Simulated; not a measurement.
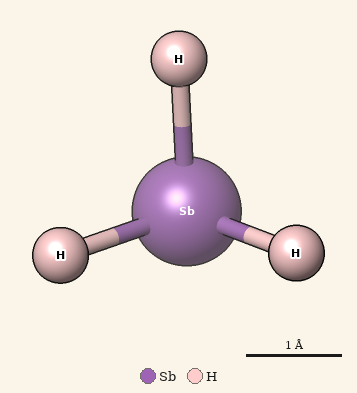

SbH3, before the relaxation. A ball-and-stick model, seen face on.

Theory: RKS PBE0-D4/def2-TZVP.

Input file:
```yaml
crystal:
  periodic: [false, false, false]
  atoms:
    - {symbol: Sb, position_ang: [0.011344, -0.578259, 0.358722]}
    - {symbol: H, position_ang: [-1.141987, 0.677827, 0.388074]}
    - {symbol: H, position_ang: [1.303615, 0.461914, -0.037334]}
    - {symbol: H, position_ang: [0.340847, -0.227751, 2.075091]}
basis:
  gaussian: {orbitals: def2-TZVP}
hamiltonian: {xc: pbe0, dispersion: d4}
relax: {f_tol: 0.005, max_steps: 200}
```

Command:
```bash
dft run in.yaml --threads 4 --pin off --events-out ev --progress --plain --max-ram 9574MiB
```

Q: Predict the outcome.

A: Sb1 moves most after the best rigid fit: 0.063 Å. By element the largest moves are Sb 0.063 Å, H 0.040 Å. Some distances before and after: Sb1–H4 1.783 → 1.708 Å. Among the angles between lasting bonds that change: H2–Sb1–H4 87.9° → 91.4°, H2–Sb1–H3 93.9° → 91.4°. Over 2 accepted moves (3 points after the start) the energy falls by 0.052 eV. Largest force component: 1.1 eV/Å at the start, 0.0012 eV/Å at the end. The line search rejected the trial step at point 1 of the run. Cost: 0.8 s on 4 threads of AMD EPYC 9R45 96-Core, with other jobs on the host.

Final geometry:

```xyz
4

Sb    0.0224   -0.5743    0.4201
H    -1.1219    0.6913    0.3562
H     1.2766    0.4796   -0.0610
H     0.3367   -0.2628    2.0693
```

The end point in the same view:

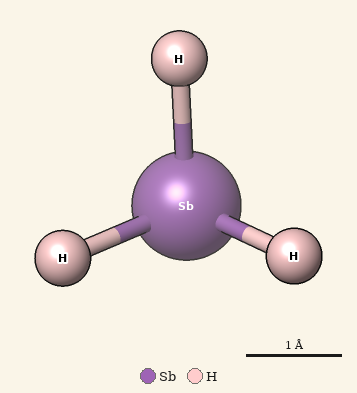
